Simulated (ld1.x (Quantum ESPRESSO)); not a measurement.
# B: generating and testing an ultrasoft potential

Do these settings give a usable potential? It is generated, then checked for transferability, scattering, ghosts and hardness.

Program: ld1.x (Quantum ESPRESSO) 7.5. Reference atom: PBEsol, scalar-relativistic, spherical and spin-unpolarised. All values are calculated.

### 1 The design

Typed settings, in words:

- element: boron (B, Z = 5)
- type: ultrasoft
- frozen core: [He]
- valence charge: 3
- reference configuration: 2s1.5 2p0 (charge +1.5)
- partial waves: 2s (bound): rcut 1.30, rcutus 1.55 bohr; 2s channel at 2.85 Ry: rcut 1.30, rcutus 1.55 bohr; 2p (bound, empty): rcut 3.10, rcutus 3.70 bohr; 2p channel at -0.65 Ry: rcut 3.10, rcutus 3.70 bohr
- local potential: all-electron potential smoothed inside 1.25 bohr (lloc = -2)
- core correction: Bessel-smoothed model core inside 0.80 bohr
- augmentation charge: built from norm-conserving waves at rcut, not smoothed further

The nodes and maxima of the atom's own shells, from an earlier all-electron run, set the scale for the radii.

All-electron outer shells of the reference configuration (PBEsol, scalar-relativistic, ld1.x):

```csv
shell,level (eV),outermost node (bohr),outermost maximum (bohr)
1s,-200.91,–,0.21
2s,-25.23,0.46,1.42
2p,-19.10,–,1.34
3d,-4.81,–,3.87
```

### 2 The generation run

The input, B.in:

```
 &input
   title='B', zed=5., rel=1, dft='PBESOL', iswitch=3,
   config='[He] 2s1.5 2p0',
   nld=2, rlderiv=4.00, eminld=-4.0, emaxld=5.0, deld=0.02
 /
 &inputp
   pseudotype=3, tm=.true., lloc=-2, rcloc=1.25,
   nlcc=.true., new_core_ps=.true., rcore=0.80,
   file_pseudopw='B.UPF', file_wfcaegen='ae.wfc', file_wfcncgen='nc.wfc', file_beta='beta', file_chi='chi', file_wfcusgen='us.wfc'
 /
4
2S  1  0   1.50   0.00  1.30  1.55  0.0
2S  1  0   0.00   2.85  1.30  1.55  0.0
2P  2  1   0.00   0.00  3.10  3.70  0.0
2P  2  1   0.00  -0.65  3.10  3.70  0.0
 &test
   configts(1)='2s1.5 2p0'
 /
```

On the command line:

```console
ld1.x < B.in > B.out
```

What the program wrote to B.out (without the banner and most projector matrices):

```text
     Program LD1 v.7.5
     --------------------------- All-electron run ----------------------------

     B
     scalar relativistic calculation

     atomic number is  5.00
     dft =PBESOL   lsd =0 sic =0 latt =0  beta=0.20 tr2=1.0E-14
     Exchange-correlation= PBESOL
                           (   1   4  10   8   0   0   0)
     mesh =1059 r(mesh) = 101.04461 a.u. xmin = -7.00 dx = 0.01250
     1 Ry =  13.60569312 eV, c = 137.03599908

     n l     nl                  e(Ry)          e(Ha)          e(eV)
     1 0     1S 1( 2.00)       -14.7665        -7.3833      -200.9091
     2 0     2S 1( 1.50)        -1.8542        -0.9271       -25.2275
     2 1     2P 1( 0.00)        -1.4037        -0.7019       -19.0985

     final scf error:  9.8E-15 reached in  18 iterations

     Etot =     -47.522617 Ry,     -23.761309 Ha,    -646.578145 eV

     Ekin =      47.382963 Ry,      23.691482 Ha,     644.678059 eV
     Encl =    -105.529891 Ry,     -52.764945 Ha,   -1435.807311 eV
     Eh   =      17.097984 Ry,       8.548992 Ha,     232.629927 eV
     Exc  =      -6.473674 Ry,      -3.236837 Ha,     -88.078820 eV

     normalization and overlap integrals

     s(1S/1S) =  1.000000  <r> =   0.3295  <r2> =    0.1473  r(max) =   0.2103
     s(2S/2S) =  1.000000  <r> =   1.7102  <r2> =    3.4429  r(max) =   1.4234
     s(2P/2P) =  1.000000  <r> =   1.7078  <r2> =    3.5704  r(max) =   1.3372

     ------------------------ End of All-electron run ------------------------

     --------------------- Generating US pseudopotential ---------------------

      Generating local potential from pseudized AE potential:
      Matching radius rcloc =   1.2500
      Enforcing V''(0)=0 (lloc=-2)

      Local pseudo, rcloc= 1.241 Estimated cut-off energy=    18.55 Ry

      Computing core charge for nlcc:

       r > 0.80 : true rho core
      Core charge pseudized with two Bessel functions
      Integrated core pseudo-charge :   0.73

      Wfc   2S  rcut= 1.304  Using Troullier-Martins method
      Wfc-us  2S rcutus= 1.554  Estimated cut-off energy=    18.85 Ry

      Wfc   2S  rcut= 1.304  Using Troullier-Martins method
      Wfc-us  2S rcutus= 1.554  Estimated cut-off energy=    35.14 Ry

      Wfc   2P  rcut= 3.129  Using Troullier-Martins method
      Wfc-us  2P rcutus= 3.727  Estimated cut-off energy=     6.23 Ry

      Wfc   2P  rcut= 3.129  Using Troullier-Martins method
      Wfc-us  2P rcutus= 3.727  Estimated cut-off energy=    11.91 Ry

     ------------------- End of pseudopotential generation -------------------

     [... the all-electron block is printed once more ...]


     Computing logarithmic derivative in   3.99216
     Computing logarithmic derivative in   3.99216
     Computing the partial wave expansion
     R is outside the sphere for l=    0 j= 0.00
     R is outside the sphere for l=    0 j= 0.00
     R is outside the sphere for l=    1 j= 0.00
     R is outside the sphere for l=    1 j= 0.00

     ---------------------- Testing the pseudopotential ----------------------

     B
     scalar relativistic calculation

     atomic number is  5.00   valence charge is  3.00
     dft =PBESOL   lsd =0 sic =0 latt =0  beta=0.20 tr2=1.0E-14
     mesh =1059 r(mesh) = 101.04461 xmin = -7.00 dx = 0.01250

     n l     nl             e AE (Ry)        e PS (Ry)    De AE-PS (Ry)
     1 0     2S   1( 1.50)       -1.85419       -1.85419        0.00001
     2 1     2P   1( 0.00)       -1.40371       -1.40371       -0.00000

     eps = 2.2E-16  iter =  3

     Etot =     -47.522617 Ry,     -23.761309 Ha,    -646.578145 eV
     Etotps =    -4.756484 Ry,      -2.378242 Ha,     -64.715263 eV

     Ekin =       1.193234 Ry,       0.596617 Ha,      16.234781 eV
     Encl =      -5.920351 Ry,      -2.960175 Ha,     -80.550477 eV
     Ehrt =       1.184396 Ry,       0.592198 Ha,      16.114528 eV
     Ecxc =      -1.816098 Ry,      -0.908049 Ha,     -24.709276 eV
     (Ecc =      -0.992350 Ry,      -0.496175 Ha,     -13.501612 eV)
     Epseu=       0.602335 Ry,       0.301167 Ha,       8.195180 eV

     ---------------------- End of pseudopotential test ----------------------
```

Run time: 0.91 s. Hardware: 1 thread of Neoverse-V1, shared host. (Generation and the later configuration tests together.)

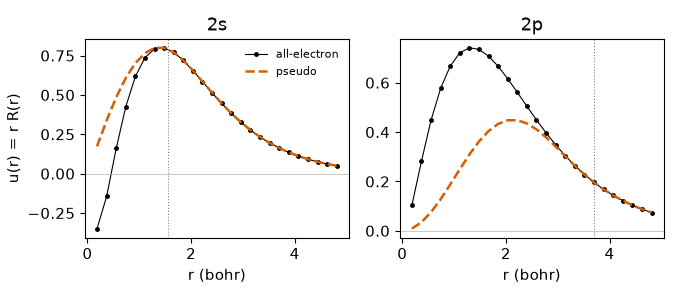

All-electron and pseudo partial waves (2s, 2p), with the matching radii dotted. The curves join 26 sampled radii.

### 3 Testing the new file in other configurations

The input, B.test.in:

```
 &input
   title='B', zed=5., rel=1, dft='PBESOL', iswitch=2,
   config='[He] 2s1.5 2p0'
 /
 &test
   file_pseudo='B.UPF', nconf=8,
   configts(1)='2s1.5 2p0',
   configts(2)='2s2 2p1',
   configts(3)='2s2 2p0',
   configts(4)='2s1 2p0',
   configts(5)='2s2 2p0.5',
   configts(6)='2s1 2p2',
   configts(7)='2s0 2p3',
   configts(8)='2s1 2p1'
 /
```

On the command line:

```console
ld1.x < B.test.in > B.test.out
```

B.test.out, the pseudopotential blocks, each with the warnings that came before it:

```text
     ---------------------- Testing the pseudopotential ----------------------

     B
     scalar relativistic calculation

     atomic number is  5.00   valence charge is  3.00
     dft =PBESOL   lsd =0 sic =0 latt =0  beta=0.20 tr2=1.0E-14
     mesh =1059 r(mesh) = 101.04461 xmin = -7.00 dx = 0.01250

     n l     nl             e AE (Ry)        e PS (Ry)    De AE-PS (Ry)
     1 0     2S   1( 1.50)       -1.85419       -1.85419        0.00001
     2 1     2P   1( 0.00)       -1.40371       -1.40371       -0.00000

     eps = 2.2E-16  iter =  3

     Etot =     -47.522617 Ry,     -23.761309 Ha,    -646.578145 eV
     Etotps =    -4.756484 Ry,      -2.378242 Ha,     -64.715263 eV

     Ekin =       1.193234 Ry,       0.596617 Ha,      16.234781 eV
     Encl =      -5.920351 Ry,      -2.960175 Ha,     -80.550477 eV
     Ehrt =       1.184396 Ry,       0.592198 Ha,      16.114528 eV
     Ecxc =      -1.816098 Ry,      -0.908049 Ha,     -24.709276 eV
     (Ecc =      -0.992350 Ry,      -0.496175 Ha,     -13.501612 eV)
     Epseu=       0.602335 Ry,       0.301167 Ha,       8.195180 eV

     ---------------------- End of pseudopotential test ----------------------

     ---------------------- Testing the pseudopotential ----------------------

     B
     [...]
     n l     nl             e AE (Ry)        e PS (Ry)    De AE-PS (Ry)
     1 0     2S   1( 2.00)       -0.68803       -0.64219       -0.04584  !
     2 1     2P   1( 1.00)       -0.26131       -0.19041       -0.07090  !

     eps = 6.6E-15  iter = 15

     Etot =     -48.939619 Ry,     -24.469810 Ha,    -665.857443 eV
     Etotps =    -6.147864 Ry,      -3.073932 Ha,     -83.645952 eV
     dEtot_ae =      -1.417002 Ry
     dEtot_ps =      -1.391380 Ry,   Delta E=      -0.025622 Ry

     [...]
     ---------------------- End of pseudopotential test ----------------------

     ---------------------- Testing the pseudopotential ----------------------

     B
     [...]
     n l     nl             e AE (Ry)        e PS (Ry)    De AE-PS (Ry)
     1 0     2S   1( 2.00)       -1.42426       -1.42513        0.00087
     2 1     2P   1( 0.00)       -0.97362       -0.97768        0.00405

     eps = 1.0E-15  iter =  9

     Etot =     -48.341382 Ry,     -24.170691 Ha,    -657.718009 eV
     Etotps =    -5.575505 Ry,      -2.787753 Ha,     -75.858614 eV
     dEtot_ae =      -0.818765 Ry
     dEtot_ps =      -0.819021 Ry,   Delta E=       0.000256 Ry

     [...]
     ---------------------- End of pseudopotential test ----------------------

     Warning: n=2, l=1 expected 0 nodes, found 1
     ---------------------- Testing the pseudopotential ----------------------

     B
     [...]
     n l     nl             e AE (Ry)        e PS (Ry)    De AE-PS (Ry)
     1 0     2S   1( 1.00)       -2.29896       -2.29737       -0.00158
     2 1     2P   1( 0.00)       -1.85728       -1.83760       -0.01969  !

     eps = 4.5E-15  iter =  6

     Etot =     -46.484682 Ry,     -23.242341 Ha,    -632.456312 eV
     Etotps =    -3.718907 Ry,      -1.859454 Ha,     -50.598311 eV
     dEtot_ae =       1.037936 Ry
     dEtot_ps =       1.037577 Ry,   Delta E=       0.000359 Ry

     [...]
     ---------------------- End of pseudopotential test ----------------------

     ---------------------- Testing the pseudopotential ----------------------

     B
     [...]
     n l     nl             e AE (Ry)        e PS (Ry)    De AE-PS (Ry)
     1 0     2S   1( 2.00)       -1.03096       -1.01606       -0.01490  !
     2 1     2P   1( 0.50)       -0.58868       -0.56698       -0.02170  !

     eps = 2.6E-17  iter =  9

     Etot =     -48.729751 Ry,     -24.364876 Ha,    -663.002041 eV
     Etotps =    -5.960942 Ry,      -2.980471 Ha,     -81.102744 eV
     dEtot_ae =      -1.207134 Ry
     dEtot_ps =      -1.204458 Ry,   Delta E=      -0.002676 Ry

     [...]
     ---------------------- End of pseudopotential test ----------------------

     ---------------------- Testing the pseudopotential ----------------------

     B
     [...]
     n l     nl             e AE (Ry)        e PS (Ry)    De AE-PS (Ry)
     1 0     2S   1( 1.00)       -0.72373       -0.64221       -0.08151  !
     2 1     2P   1( 2.00)       -0.29522       -0.19154       -0.10368  !

     eps = 5.8E-15  iter = 11

     Etot =     -48.511915 Ry,     -24.255957 Ha,    -660.038223 eV
     Etotps =    -5.696605 Ry,      -2.848303 Ha,     -77.506265 eV
     dEtot_ae =      -0.989297 Ry
     dEtot_ps =      -0.940121 Ry,   Delta E=      -0.049176 Ry

     [...]
     ---------------------- End of pseudopotential test ----------------------

     ---------------------- Testing the pseudopotential ----------------------

     B
     [...]
     n l     nl             e AE (Ry)        e PS (Ry)    De AE-PS (Ry)
     1 0     2S   1( 0.00)       -0.75347       -0.64488       -0.10859  !
     2 1     2P   1( 3.00)       -0.32404       -0.19573       -0.12831  !

     eps = 8.6E-15  iter = 12

     Etot =     -48.082880 Ry,     -24.041440 Ha,    -654.200912 eV
     Etotps =    -5.246648 Ry,      -2.623324 Ha,     -71.384288 eV
     dEtot_ae =      -0.560263 Ry
     dEtot_ps =      -0.490164 Ry,   Delta E=      -0.070099 Ry

     [...]
     ---------------------- End of pseudopotential test ----------------------

     ---------------------- Testing the pseudopotential ----------------------

     B
     [...]
     n l     nl             e AE (Ry)        e PS (Ry)    De AE-PS (Ry)
     1 0     2S   1( 1.00)       -1.43189       -1.42596       -0.00593  !
     2 1     2P   1( 1.00)       -0.98226       -0.97883       -0.00343

     eps = 8.6E-15  iter =  7

     Etot =     -47.891210 Ry,     -23.945605 Ha,    -651.593113 eV
     Etotps =    -5.128216 Ry,      -2.564108 Ha,     -69.772931 eV
     dEtot_ae =      -0.368593 Ry
     dEtot_ps =      -0.371732 Ry,   Delta E=       0.003138 Ry

     [...]
     ---------------------- End of pseudopotential test ----------------------
```

The tests as a table, with energies relative to 2s1.5 2p0. A star marks tests that logged a warning.

```tsv
valence configuration	charge	ΔE all-electron (eV)	error AE − PS (meV)
2s2 2p1	0	-19.279	-349
2s2 2p0	+1	-11.140	+3.5
2s1 2p0 *	+2	14.122	+4.9
2s2 2p0.5	+0.5	-16.424	-36
2s1 2p2	0	-13.460	-669
2s0 2p3	0	-7.623	-954
2s1 2p1	+1	-5.015	+43
```

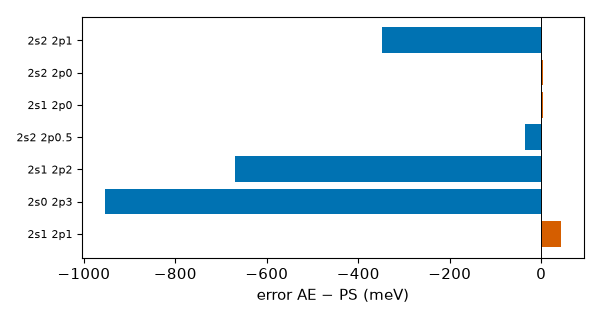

Error of the potential in each test configuration.

### 4 Scattering by logarithmic derivatives

Taken from the files of the generation run. The phase is arctan(r·u′/u) with u = r·R, unwrapped, with energies in Ry. A pole is an energy at which the radial function vanishes at the test radius. The pseudo phase is shifted by a multiple of π to meet the all-electron one at the reference energy. Levels narrower than the energy grid can be missing from the poles. Left out: p, where the overlap operator is not positive , so their phases aren't trusted. The last column is the largest difference on the grid between −1 and +1 Ry.

| channel | radius (bohr) | reference (Ry) | poles AE | poles PS | window around the reference with phases within 0.05 rad (Ry) | largest difference near zero (rad) |
| --- | --- | --- | --- | --- | --- | --- |
| s | 3.99 | -1.85 | -1.82, 0.67, 4.29 | -1.82, 0.67, 4.27 | the whole range | 0.006 |

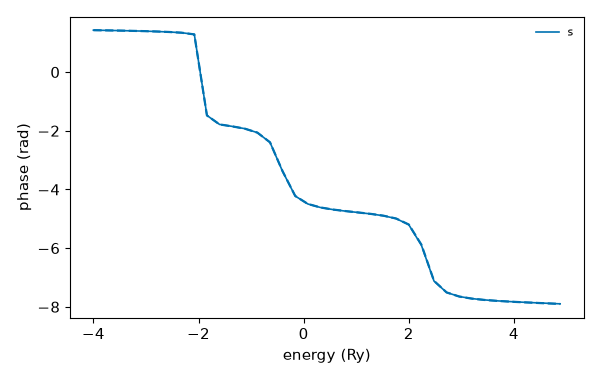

Phases by channel: all-electron solid, pseudo dashed.

### 5 Plane-wave convergence, by spherical Bessel functions

A separate test, outside the generator: the pseudo-atom's Hamiltonian at the reference potential is diagonalised in spherical Bessel functions j_l(qr) that vanish at 20 bohr, with q² up to the cutoff.

No cutoffs are read. The overlap operator is not positive in p (lowest eigenvalue -22.738), so the test is not defined there. The ghost test is not conclusive.

### 6 What came out

```
                                                quantity                  value
                                                 cutoffs         not determined
                                            bound ghosts         not determined
                            largest test error (AE − PS)  -954 meV, for 2s0 2p3
largest phase difference near zero energy, channels read              0.006 rad
         lowest eigenvalue of the overlap (Bessel basis)            -22.738 (p)
```

What this shows: The overlap operator is not positive definite in p, so a plane-wave run would break down once the basis is large enough. By total energies transferability is poor: the largest error is 954 meV on 7.6 eV, for 2s0 2p3. No cutoffs are read. Ghosts could not be judged. Near zero energy the phases of the channels with partial waves that could be evaluated agree within 0.006 rad.
